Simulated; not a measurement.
# I(V) of Rh(111) + 3 layers Pt(111) / 4.0 Å vacuum / Rh(111)

Aim: the current through Rh(111) + 3 layers Pt(111) / 4.0 Å vacuum / Rh(111) against voltage, with the density solved under bias.

Main program and level: unnamed code; plane-wave DFT, PBE, PAW files; density and current solved under bias between two reservoirs (Landauer), atoms on ideal sites; PAW set soft_1, in the first sound run; inputs show where later runs differ.

**1. Starting point**

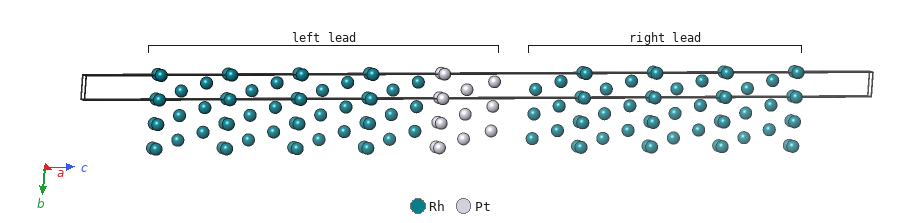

The cell as given, from the side, with the c axis across the page (rhodium blue, platinum light grey). 1×3×1 cells are drawn. Some periodic images of atoms are drawn too.

The cell holds 27 atoms: 24 Rh and 3 Pt. Cell: a = 2.689 Å, b = 2.689 Å, c = 73.423 Å, α = 90.0°, β = 90.0°, γ = 120.0°. It derives from Rh and Pt. Regions: left lead, 15 atoms (12 Rh and 3 Pt); right lead, 12 atoms (12 Rh). Vacuum lies along c.

**2. Under bias**

The density is solved on a 8×8 mesh with one point along the slab's normal, since vacuum closes the cell; the transmission takes a finer 18×18 mesh, because tunnelling weighs small parts of the zone. The current is taken at 300 K, and the energy step of 0.036 eV resolves that Fermi function; the density is filled with the wider smearing of 0.1 eV, which the coarser mesh needs. The outer part of each lead acts as a reservoir. Both signs of the bias are run because the two electrodes differ.

input.yaml reads:

```yaml
crystal:
  lattice:
    - [2.6891977995, 0.0, 0.0]
    - [-1.3445988998, 2.3289136102, 0.0]
    - [0.0, 0.0, 73.4232154108]
  atoms:
    - { symbol: Rh, position: [0.0, 0.0, 0.0953376934] }
    - { symbol: Rh, position: [0.3333333333, 0.6666666667, 0.1252426873] }
    - { symbol: Rh, position: [0.6666666667, 0.3333333333, 0.1551476812] }
    - { symbol: Rh, position: [0.0, 0.0, 0.1850526751] }
    - { symbol: Rh, position: [0.3333333333, 0.6666666667, 0.214957669] }
    - { symbol: Rh, position: [0.6666666667, 0.3333333333, 0.2448626629] }
    - { symbol: Rh, position: [0.0, 0.0, 0.2747676568] }
    - { symbol: Rh, position: [0.3333333333, 0.6666666667, 0.3046726507] }
    - { symbol: Rh, position: [0.6666666667, 0.3333333333, 0.3345776446] }
    - { symbol: Rh, position: [0.0, 0.0, 0.3644826385] }
    - { symbol: Rh, position: [0.3333333333, 0.6666666667, 0.3943876324] }
    - { symbol: Rh, position: [0.6666666667, 0.3333333333, 0.4242926263] }
    - { symbol: Pt, position: [0.0, 0.0, 0.4556418369] }
    - { symbol: Pt, position: [0.3333333333, 0.6666666667, 0.4884352644] }
    - { symbol: Pt, position: [0.6666666667, 0.3333333333, 0.5212286918] }
    - { symbol: Rh, position: [0.3333333333, 0.6666666667, 0.5757073737] }
    - { symbol: Rh, position: [0.6666666667, 0.3333333333, 0.6056123676] }
    - { symbol: Rh, position: [0.0, 0.0, 0.6355173615] }
    - { symbol: Rh, position: [0.3333333333, 0.6666666667, 0.6654223554] }
    - { symbol: Rh, position: [0.6666666667, 0.3333333333, 0.6953273493] }
    - { symbol: Rh, position: [0.0, 0.0, 0.7252323432] }
    - { symbol: Rh, position: [0.3333333333, 0.6666666667, 0.7551373371] }
    - { symbol: Rh, position: [0.6666666667, 0.3333333333, 0.785042331] }
    - { symbol: Rh, position: [0.0, 0.0, 0.8149473249] }
    - { symbol: Rh, position: [0.3333333333, 0.6666666667, 0.8448523188] }
    - { symbol: Rh, position: [0.6666666667, 0.3333333333, 0.8747573127] }
    - { symbol: Rh, position: [0.0, 0.0, 0.9046623066] }
kpoints:
  mp_grid: { grid: [8, 8, 1] }
hamiltonian:
  xc: pbe
  pseudopotentials: { kind: paw, paw: { folder: soft_1 } }
scf:
  occupations: { method: fermi_dirac, width: 0.1 }
  max_iter: 80
output:
  current_voltage:
    leads: [[5, 6], [20, 21]]
    bias: [0.5, -0.5, 1.0, -1.0]
    kmesh: [18, 18]
    de: 0.036
    electrode_ends: [14, 15]
  write_potential: true
  write_density: true
  volumetric_format: npy
  elf: true
```

The run is started by

```sh
$ dft run input.yaml --threads 4 --pin off --max-ram 15360MiB --backend cpu --events-out ev --progress --plain --runs-dir out
```

Numbers of over 12 decimals in the logs are rounded to 6 here.

What it wrote:

```text
Engine: dft, aarch64-unknown-linux-gnu
Pseudopotentials: kind: paw
Pseudopotential: Rh, paw, valence charge 17, recommended cutoff 420 eV (normal), soft_1/Rh.paw
Pseudopotential: Pt, paw, valence charge 18, recommended cutoff 420 eV (normal), soft_1/Pt.paw
Functional definition: PBE
  parameter kappa = 0.804
  parameter beta = 0.066725
  exchange = pbe_x(kappa = kappa, mu = beta*pi^2/3)
  correlation = pbe_c(beta = beta)
Crystal: 27 atoms, lattice volume = 459.843 Å³
Basis set: ecut = 420 eV, 9119 PW (Γ)
Bands: 278, of which v1, the nominal top of the filled ones, is band 231 counted from 1 (230 counted from 0)
Symmetry: 6 space group operations
Space group: P3m1 (ITA 156), of the structure as read, at distance tolerance 7.7e-5 Å
k-points: 10 of 64 (time reversal used)
Non-local potential: Rh, projectors of the file, l = 0: 3, l = 1: 2, l = 2: 2, l = 3: 1
Non-local potential: Pt, projectors of the file, l = 0: 3, l = 1: 2, l = 2: 2, l = 3: 1
PAW form: soft (Blöchl's): semilocal exchange-correlation on the pseudo side does not see the compensation charge
PAW one-centre angular grid: Rh, 590 points (default); XC on 64 Gauss nodes
PAW one-centre angular grid: Pt, 590 points (default); XC on 64 Gauss nodes
Initial wavefunctions: pseudopotential atomic-orbital guess
Functional: x = pbe(κ = 0.804, μ = 0.219515), c = pbe(β = 0.066725)
SCF iter   1: F=—  HF=-191256.322687 eV  |F-HF|=—  |Δ(HF+E_count)|=         —  Δρ=1.05e-1  dr2=1.64e3  ethr=3.10e-3  ⟨swp⟩=6.0  Hψ=9391  notcnv=0  defer=64
preconditioner: auto → LDOS  [metal: Δε(μ)=0.003 eV  Ē_g=6.485 eV  σ=0.100 eV  W_gap=0.01  n_scr=116 (ndim 8)  ℏωp=27.2 eV  f_vac=0.164  D(μ)=40.36/eV (n_scr^D=506)  β→1.0]
SCF iter   2: F=—  HF=-191258.203680 eV  |F-HF|=—  |Δ(HF+E_count)|=    1.88e0  Δρ=1.11e-1  dr2=2.28e2  ethr=3.10e-3  ⟨swp⟩=3.0  Hψ=7022  notcnv=0  defer=124
SCF iter   3: F=—  HF=-191242.086068 eV  |F-HF|=—  |Δ(HF+E_count)|=    1.61e1  Δρ=1.10e-2  dr2=1.27e1  ethr=3.10e-3  ⟨swp⟩=2.2  Hψ=5773  notcnv=0  defer=152
SCF iter   4: F=—  HF=-191241.996924 eV  |F-HF|=—  |Δ(HF+E_count)|=   8.91e-2  Δρ=2.88e-3  dr2=2.45e-1  ethr=2.74e-3  ⟨swp⟩=1.7  Hψ=2855  notcnv=0  defer=142
SCF iter   5: F=—  HF=-191241.942193 eV  |F-HF|=—  |Δ(HF+E_count)|=   5.47e-2  Δρ=1.05e-3  dr2=1.13e-2  ethr=5.31e-5  ⟨swp⟩=2.6  Hψ=4180  notcnv=0  defer=142
SCF iter   6: F=—  HF=-191241.943007 eV  |F-HF|=—  |Δ(HF+E_count)|=   8.15e-4  Δρ=4.44e-4  dr2=5.76e-3  ethr=2.45e-6  ⟨swp⟩=2.2  Hψ=4154  notcnv=0  defer=142
SCF iter   7: F=—  HF=-191241.943164 eV  |F-HF|=—  |Δ(HF+E_count)|=   1.57e-4  Δρ=2.63e-4  dr2=1.34e-3  ethr=1.25e-6  ⟨swp⟩=2.0  Hψ=3879  notcnv=0  defer=142
SCF iter   8: F=—  HF=-191241.943070 eV  |F-HF|=—  |Δ(HF+E_count)|=   9.42e-5  Δρ=1.14e-4  dr2=2.10e-4  ethr=2.90e-7  ⟨swp⟩=2.1  Hψ=3966  notcnv=0  defer=142
SCF iter   9: F=—  HF=-191241.942942 eV  |F-HF|=—  |Δ(HF+E_count)|=   1.28e-4  Δρ=3.14e-5  dr2=2.66e-5  ethr=4.54e-8  ⟨swp⟩=2.9  Hψ=4487  notcnv=0  defer=142
SCF iter  10: F=—  HF=-191241.942697 eV  |F-HF|=—  |Δ(HF+E_count)|=   2.44e-4  Δρ=1.81e-5  dr2=4.75e-6  ethr=5.75e-9  ⟨swp⟩=2.3  Hψ=4153  notcnv=0  defer=142
SCF iter  11: F=—  HF=-191241.942698 eV  |F-HF|=—  |Δ(HF+E_count)|=   9.92e-8  Δρ=6.16e-6  dr2=1.07e-6  ethr=1.03e-9  ⟨swp⟩=2.2  Hψ=3839  notcnv=0  defer=142
SCF iter  12: F=—  HF=-191241.942698 eV  |F-HF|=—  |Δ(HF+E_count)|=   3.46e-8  Δρ=2.68e-6  dr2=1.52e-7  ethr=2.32e-10  ⟨swp⟩=2.0  Hψ=3859  notcnv=0  defer=142
SCF iter  13: F=-191241.942698 eV  HF=-191241.942698 eV  |F-HF|=2.54e-8  |Δ(HF+E_count)|=   1.63e-9  Δρ=8.38e-7  dr2=2.67e-8  ethr=2.16e-11  ⟨swp⟩=11.9  Hψ=7811  notcnv=0
SCF 1 converged in 13 iterations: F = -191241.942698 eV  dr2 = 2.67e-8
  greatest PAW one-centre occupation: 1.000 electrons in one spin orbital (limit 2), on the Pt atom at site 12 (counted from 0), in its partial waves of l = 0
bias +0 V, iteration  1: dr2 5.42e-2 eV, mean Fermi level 17.4396 eV
bias +0 V, iteration  2: dr2 3.89e-3 eV, mean Fermi level 17.4385 eV
bias +0 V, iteration  3: dr2 7.23e-4 eV, mean Fermi level 17.4380 eV
bias +0 V, iteration  4: dr2 3.33e-5 eV, mean Fermi level 17.4404 eV
bias +0 V, iteration  5: dr2 8.54e-6 eV, mean Fermi level 17.4415 eV
bias +0 V, iteration  6: dr2 8.44e-7 eV, mean Fermi level 17.4416 eV
bias +0 V, iteration  7: dr2 9.42e-8 eV, mean Fermi level 17.4417 eV
bias +0.5 V, iteration  1: dr2 2.76e3 eV, mean Fermi level 17.4085 eV
bias +0.5 V, iteration  2: dr2 5.55e2 eV, mean Fermi level 17.4282 eV
bias +0.5 V, iteration  3: dr2 2.22e1 eV, mean Fermi level 17.4139 eV
bias +0.5 V, iteration  4: dr2 3.25e-2 eV, mean Fermi level 17.4188 eV
bias +0.5 V, iteration  5: dr2 1.46e-2 eV, mean Fermi level 17.4206 eV
bias +0.5 V, iteration  6: dr2 9.71e-4 eV, mean Fermi level 17.4206 eV
bias +0.5 V, iteration  7: dr2 9.38e-4 eV, mean Fermi level 17.4206 eV
bias +0.5 V, iteration  8: dr2 1.25e-5 eV, mean Fermi level 17.4204 eV
bias +0.5 V, iteration  9: dr2 3.26e-6 eV, mean Fermi level 17.4205 eV
bias +0.5 V, iteration 10: dr2 1.11e-6 eV, mean Fermi level 17.4205 eV
bias +0.5 V, iteration 11: dr2 1.21e-7 eV, mean Fermi level 17.4205 eV
bias +0.5 V, iteration 12: dr2 3.29e-8 eV, mean Fermi level 17.4205 eV
bias -0.5 V, iteration  1: dr2 8.11e-2 eV, mean Fermi level 17.4624 eV
bias -0.5 V, iteration  2: dr2 2.95e-3 eV, mean Fermi level 17.4649 eV
bias -0.5 V, iteration  3: dr2 7.97e-5 eV, mean Fermi level 17.4645 eV
bias -0.5 V, iteration  4: dr2 1.48e-5 eV, mean Fermi level 17.4642 eV
bias -0.5 V, iteration  5: dr2 3.90e-6 eV, mean Fermi level 17.4643 eV
bias -0.5 V, iteration  6: dr2 1.16e-6 eV, mean Fermi level 17.4643 eV
bias -0.5 V, iteration  7: dr2 2.43e-7 eV, mean Fermi level 17.4643 eV
bias -0.5 V, iteration  8: dr2 7.18e-9 eV, mean Fermi level 17.4643 eV
bias +1 V, iteration  1: dr2 2.96e-1 eV, mean Fermi level 17.3975 eV
bias +1 V, iteration  2: dr2 1.67e-1 eV, mean Fermi level 17.3978 eV
bias +1 V, iteration  3: dr2 1.01e-2 eV, mean Fermi level 17.3994 eV
bias +1 V, iteration  4: dr2 9.40e-4 eV, mean Fermi level 17.3996 eV
bias +1 V, iteration  5: dr2 3.02e-4 eV, mean Fermi level 17.3983 eV
bias +1 V, iteration  6: dr2 2.31e-5 eV, mean Fermi level 17.3988 eV
bias +1 V, iteration  7: dr2 4.24e-6 eV, mean Fermi level 17.3988 eV
bias +1 V, iteration  8: dr2 1.49e-6 eV, mean Fermi level 17.3987 eV
bias +1 V, iteration  9: dr2 4.98e-7 eV, mean Fermi level 17.3988 eV
bias +1 V, iteration 10: dr2 4.65e-8 eV, mean Fermi level 17.3988 eV
bias -1 V, iteration  1: dr2 9.75e-1 eV, mean Fermi level 17.4866 eV
bias -1 V, iteration  2: dr2 5.36e-2 eV, mean Fermi level 17.4903 eV
bias -1 V, iteration  3: dr2 1.10e-2 eV, mean Fermi level 17.4901 eV
bias -1 V, iteration  4: dr2 3.75e-4 eV, mean Fermi level 17.4889 eV
bias -1 V, iteration  5: dr2 4.18e-5 eV, mean Fermi level 17.4893 eV
bias -1 V, iteration  6: dr2 7.57e-6 eV, mean Fermi level 17.4894 eV
bias -1 V, iteration  7: dr2 3.19e-7 eV, mean Fermi level 17.4894 eV
bias -1 V, iteration  8: dr2 3.49e-8 eV, mean Fermi level 17.4894 eV
transmission: 194 of 1924 steps passed
transmission: 387 of 1924 steps passed
[...]
transmission: 1924 of 1924 steps passed
WARN: The output density's exchange-correlation potential varies sharply where the density is thin. Do not read a vacuum level from v_tot or v_xc, or from such a field of the output density. On a cell that repeats whose density bears no net charge and no dipole along the vacuum's axis use v_es (v_loc + v_h of the components); under efield.dipole_correction with no amplitude use v_es + v_field, which holds any externa [...]
SCF converged after 13 iterations
Free energy (F): -191241.942698 eV
Harris-Foulkes:  -191241.942698 eV  (|F-HF|=2.54e-8)
Internal energy: -191240.517336 eV  (E = F + TS)
E sigma→0 (E₀):  -191241.230017 eV
Entropy (-TS):   -1.425362 eV (-52.791 meV/atom)
Fermi energy:    17.438320 eV
--- Per-component energies (eV) ---
  E_band       = -4741.031752
  E_kinetic    = 14687.285469
  E_local      = -890075.885478  (includes V_loc(G=0)·N_el)
  E_nonlocal   = 7772.688146
  E_hartree    = 438827.730533
  E_xc         = -5538.933061
  E_vxc        = -6890.051483  (∫ρ·V_xc dr)
  E_paw        = -114933.306902  (= ΣΔE_a)
  E_vpaw       = -7890.445419  (= ΣTr[D̂ρ^β])
  E_aug_tail   = 0.005424  (compensation charges beyond the density's cutoff)
  E_ewald      = 358019.898535
  E_smearing   = -1.425362  (= −TS)
  E_closure    = -0.000000  (closes the sum)
  Σ components = -191241.942698   (vs F -191241.942698, Δ=0.00e0)
--- Band table (eV; the first three rows and the last of 10) ---
  k-point 0: bands = [... 227 lower, 16.4190, 16.4284, 16.4284, 16.4907, 16.4907, 16.5173, 16.5173, 16.5844, ... 43 higher]
  k-point 1: bands = [... 227 lower, 16.2434, 16.2760, 16.3394, 16.3711, 16.3971, 16.4597, 16.4725, 16.5214, ... 43 higher]
  k-point 2: bands = [... 227 lower, 16.4105, 16.4664, 16.4697, 16.5332, 16.6014, 16.6048, 16.7283, 16.7320, ... 43 higher]
  k-point 9: bands = [... 227 lower, 17.5905, 17.6268, 17.6406, 17.6506, 17.7630, 17.7641, 17.7775, 17.7848, ... 43 higher]
--- Current–voltage curve ---
  leads      : [5, 6] from 7.00 to 31.15 and [20, 21] from 42.27 to 66.42 Å, reservoirs outside 22.37 and 51.05
  electrodes : end at 38.27 and 42.27 Å
  density    : 292 bands, filled at a thermal energy of 1.000e-1 eV; current at 300 K
  bias (V)   current (A)   every other point   every other energy   edges, levels   drop (V)   electrons moved   misfit (meV)   iterations
        +0      0.0000e0            0.0000e0             0.0000e0        0.0000e0     +0.000            0.00e0           26.9   7
      +0.5     1.0348e-5           1.0249e-5            1.0359e-5       3.4070e-8     +0.461           7.97e-3           28.0   12
      -0.5    -8.8226e-6          -8.9379e-6           -8.8185e-6       9.9810e-9     -0.464          -8.10e-3           26.2   8
        +1     1.8743e-5           1.9131e-5            1.8739e-5       9.4060e-9     +0.922           1.59e-2           30.4   10
        -1    -1.6801e-5          -1.6946e-5           -1.6837e-5       1.4296e-8     -0.920          -1.52e-2           24.4   8
  At 0 V the conductance is 1.9141e-5 S, 3.0563e14 S/m².
```

Elapsed: 18 min, on 4 threads of Arm Neoverse V1, shared host; peak memory 3.6 GiB; 65 min of CPU time.

Reading the cycles: dr2 is the Hartree energy of the density residual (eV), the measure of convergence; HF is the Harris–Foulkes estimate of the energy, which meets the free energy F at convergence.

This step gave:

```
free energy                               : -191241.9427 eV
energy at zero smearing                   : -191241.2300 eV
Fermi energy                              : 17.44 eV
conductance at 0 V                        : 3.06e14 S/m²
conductance at 0 V per cell               : 0.2470 G₀
current at 0.5 V                          : 1.03e-5 A
voltage drop at 0.5 V                     : 0.4613 V
current at -0.5 V                         : -8.82e-6 A
voltage drop at -0.5 V                    : -0.4642 V
current at 1 V                            : 1.87e-5 A
voltage drop at 1 V                       : 0.9218 V
current at -1 V                           : -1.68e-5 A
voltage drop at -1 V                      : -0.9201 V
cell area                                 : 6.263 Å²
I/V at the lowest positive bias, per cell : 0.2671 G₀
```

Cell area 6.263 Å². Table of current through one cell, I by bias:

```tsv
bias (V)	current through one cell, I (μA)
-1.000	-16.8
-0.500	-8.82
0.000	0
0.500	10.3
1.000	18.7
```

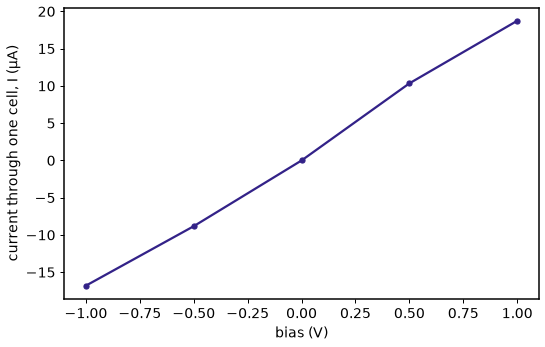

Current through one cell, I, plotted against bias.

Curves for up to five of the biases; the window between the two Fermi levels is ±V/2. The transmission per spin, zone mean by energy, zero at the mean Fermi level; read off at these points:

```tsv
energy (eV)	0 V	0.5 V	-0.5 V	1 V	-1 V
-0.60	-	-	-	0.254	0.254
-0.47	-	0.286	0.280	0.306	0.226
-0.40	-	0.285	0.256	0.284	0.219
-0.29	-	0.350	0.253	0.285	0.283
-0.20	0.247	0.310	0.249	0.288	0.242
-0.11	0.257	0.298	0.261	0.316	0.209
-0.07	0.244	0.275	0.254	0.370	0.206
0.00	0.245	0.261	0.234	0.258	0.216
0.20	0.227	0.222	0.199	0.175	0.193
0.40	-	0.192	0.210	0.165	0.188
0.60	-	-	-	0.180	0.218
```

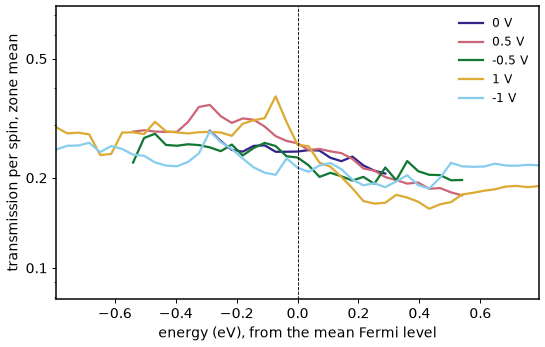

Transmission per spin, zone mean, plotted against energy.

Table of open channels of the leads at 0 V, zone mean by energy, zero at the Fermi level:

```tsv
energy (eV)	channels left	channels right
-0.288	1.74	1.74
-0.252	1.69	1.69
-0.216	1.69	1.69
-0.180	1.63	1.63
-0.144	1.63	1.63
-0.108	1.69	1.69
-0.072	1.65	1.65
-0.036	1.74	1.74
0.000	1.78	1.78
0.036	1.80	1.78
0.072	1.87	1.83
0.108	1.94	1.91
0.144	1.96	1.96
0.180	1.89	1.89
0.216	1.96	1.96
0.252	1.93	1.93
0.288	1.96	1.98
```

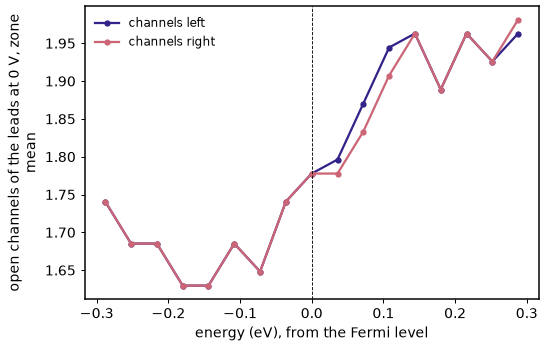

Open channels of the leads at 0 V, zone mean, plotted against energy.

Hartree potential energy less that at 0 V, planar mean against z:

```tsv
z (Å)	0.5 V (eV)	-0.5 V (eV)	1 V (eV)	-1 V (eV)
0	-0.0246	0.0184	-0.0451	0.0443
5	0.204	-0.206	0.409	-0.405
10	0.227	-0.226	0.454	-0.448
15	0.218	-0.218	0.437	-0.432
20	0.219	-0.218	0.438	-0.430
25	0.210	-0.211	0.423	-0.418
30	0.202	-0.201	0.403	-0.397
35	0.195	-0.203	0.387	-0.403
40	0.0388	-0.0358	0.0681	-0.0799
45	-0.253	0.257	-0.503	0.510
50	-0.244	0.249	-0.486	0.493
55	-0.257	0.259	-0.515	0.517
60	-0.269	0.270	-0.539	0.543
65	-0.270	0.272	-0.542	0.546
70	-0.183	0.179	-0.362	0.362
```

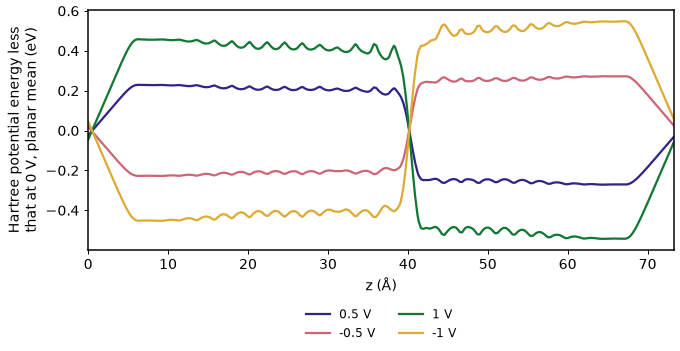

Hartree potential energy less that at 0 V, planar mean, plotted against z.

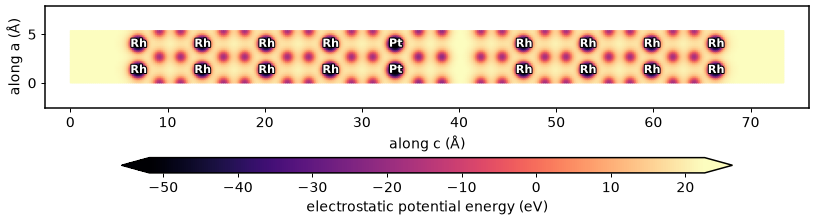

Electrostatic potential energy in the ca plane at fractional y = 0.000, with atoms of Rh and Pt within 0.2 Å of it. With pseudopotentials it is smooth inside the atoms' cores, unlike the true potential. The map starts off the cell's origin, so that atoms lie inside it.

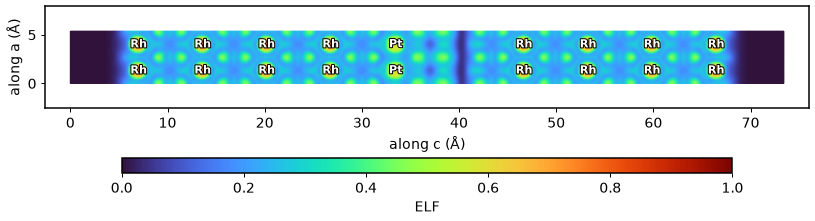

ELF in the ca plane at fractional y = 0.000, with atoms of Rh and Pt within 0.2 Å of it. It is the smooth field of the valence electrons, not physical close to the nuclei. The map starts off the cell's origin, so that atoms lie inside it.

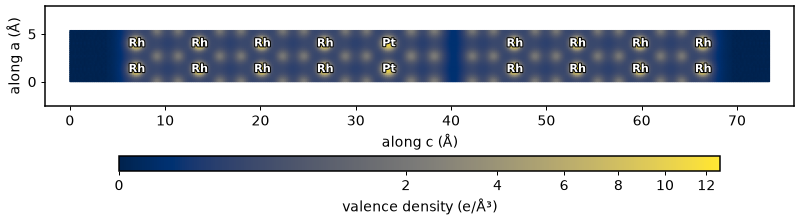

Valence density in the ca plane at fractional y = 0.000, with atoms of Rh and Pt within 0.2 Å of it. It is the smooth field of the valence electrons, not physical close to the nuclei. The map starts off the cell's origin, so that atoms lie inside it. The colour scale is stretched toward low values.

The biased cycles converged, and the potential of a lead differs from one period to the next by at most 30 meV, within some hundredths of an eV as wanted.

By hand: at 1 V the transmission averages 0.243 per spin between −V/2 and V/2, so I ≈ G0 T V = 7.748×10⁻⁵ S × 0.243 × 1 V = 1.9e-5 A, against 1.9e-5 A from the program's sum.

**3. Slope of the curve**

This step: plane-wave DFT, PBE, PAW files; density and current solved under bias between two reservoirs (Landauer), differences of the sweep; PAW set soft_1.

dI/dV by differences against bias:

```tsv
bias (V)	dI/dV by differences (G0 a cell)
-0.750	0.206
-0.250	0.228
0.250	0.267
0.750	0.217
```

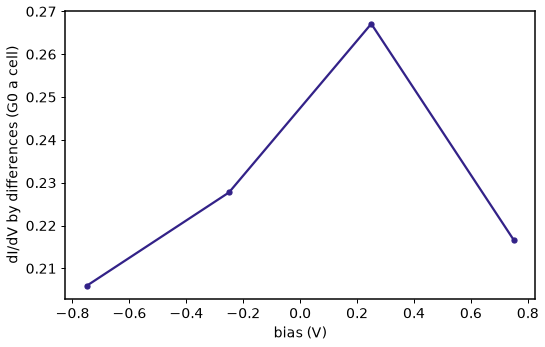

dI/dV by differences, plotted against bias.

Rectification, by row:

```tsv
|V| (V)	I(+V) / |I(-V)|
0.5	1.173
1	1.116
```

(Continued in part 2 of 2.)

[Logs are printed without paths, hosts, clocks, repeated set-up lines and the standing remarks that a program may print on its own settings, such as how far it seeks lower states.]

[Hosts, paths, dates, database ids (printed as entryN), source tags and the programs' standing remarks are cut or masked in the printed files.]
